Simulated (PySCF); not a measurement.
# Atomic calculation for W⁵³⁺

System: W⁵³⁺, configuration 1s2 2s2 2p6 3s2 3p6 3d3, multiplicity 4.
Method: unrestricted PBE, even-tempered 17s12p7d4f3g, spin-free X2C-1e, Gaussian nucleus (PySCF).

The input:
```python
from pyscf import gto, scf, dft, mp, cc
mol = gto.M(atom="W 0 0 0", charge=53, spin=3, symmetry="D2h",
            basis=gto.etbs([(0, 17, 13, 2.5), (1, 12, 17, 2.5), (2, 7, 17, 2.5), (3, 4, 60, 2.7), (4, 3, 91, 2.7)]),
            nucmod="G")
mf = dft.UKS(mol, xc="PBE").sfx2c1e()
mf.irrep_nelec = {'Ag': (3, 3), 'B1g': (1, 0), 'B2g': (1, 0), 'B3g': (1, 0), 'B1u': (2, 2), 'B2u': (2, 2), 'B3u': (2, 2)}
mf.kernel()
```

The script is an equivalent of what the driver set up; the driver started from orbitals of its own, so the log can be shorter than this script's would be, and it computed the properties (radii, ⟨L²⟩, response) afterwards. It held the occupations shell by shell, which the script's counts by irreducible representation don't always enforce.

Hardware: 1 CPU thread, shared host.

The program's output (extracts):
```
damping factor = 0
level_shift factor = 0
DIIS = <class 'pyscf.scf.diis.CDIIS'>
diis_start_cycle = 1
diis_space = 10
diis_damp = 0
SCF conv_tol = 1e-09
SCF conv_tol_grad = None
number electrons alpha = 12  beta = 9
XC functionals = PBE
    J. P. Perdew, K. Burke, and M. Ernzerhof.,  Phys. Rev. Lett. 77, 3865 (1996)
    J. P. Perdew, K. Burke, and M. Ernzerhof.,  Phys. Rev. Lett. 78, 1396 (1997)
    J. P. Perdew, K. Burke, and M. Ernzerhof.,  Phys. Rev. Lett. 77, 3865 (1996)
    J. P. Perdew, K. Burke, and M. Ernzerhof.,  Phys. Rev. Lett. 78, 1396 (1997)
cycle= 1 E= -13507.1673944862  delta_E= -0.0175  |g|= 0.0176  |ddm|= 0.0262
cycle= 2 E= -13507.1673949807  delta_E= -4.95e-07  |g|= 0.000426  |ddm|= 0.000211
cycle= 3 E= -13507.1673949818  delta_E= -1.14e-09  |g|= 4.94e-05  |ddm|= 1.11e-05
cycle= 4 E= -13507.1673949819  delta_E= -3.64e-12  |g|= 8.81e-07  |ddm|= 8.83e-07
converged SCF energy = -13507.1673949819  <S^2> = 3.7500328  2S+1 = 4.0000164
```

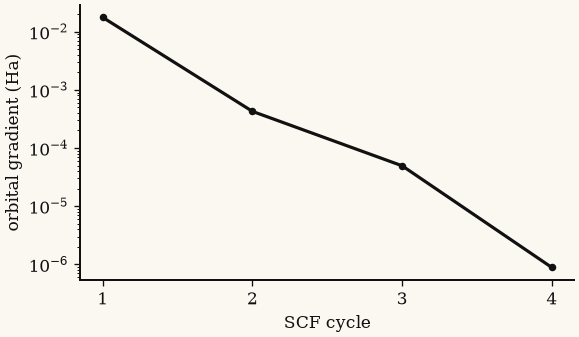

Figure 1. Convergence: orbital gradient against the SCF cycle. The residual falls at every step. It goes from 0.018 to 8.8×10⁻⁷ in 4 steps.

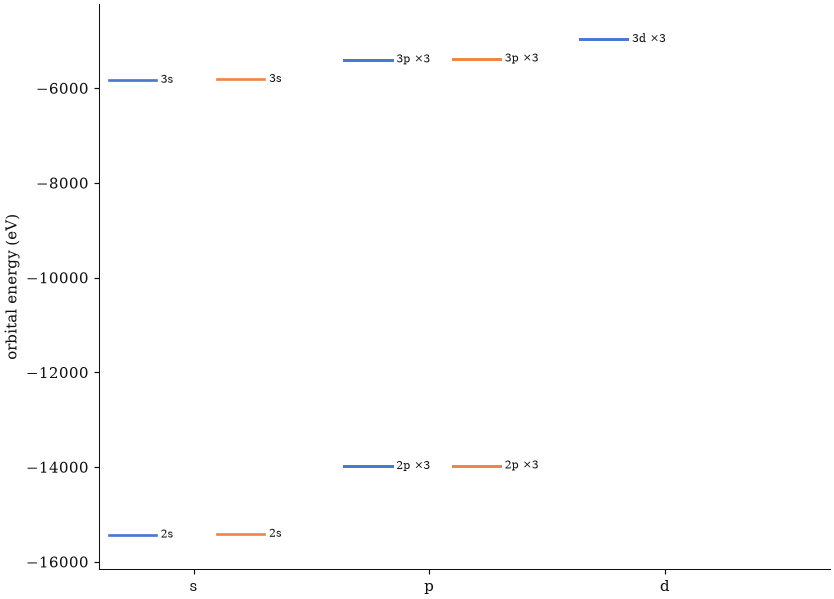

Figure 2. Orbital energies of the mean field, from the top down to −15.43 keV, by angular momentum, α spin at the left of each column and β at the right; ×n counts the orbitals under one label. The highest filled orbital is 3d α at −4959 eV, the lowest empty one d α at −4952 eV.

Key numbers:

| quantity | value |
| --- | --- |
| outcome | converged |
| total energy | −13507.1674 hartree |
| ⟨S²⟩ | 3.750 |
| ⟨L²⟩ | 12.00 |
| SCF iterations | 4 |
| CPU time | 1.8 s (integrals apart) |
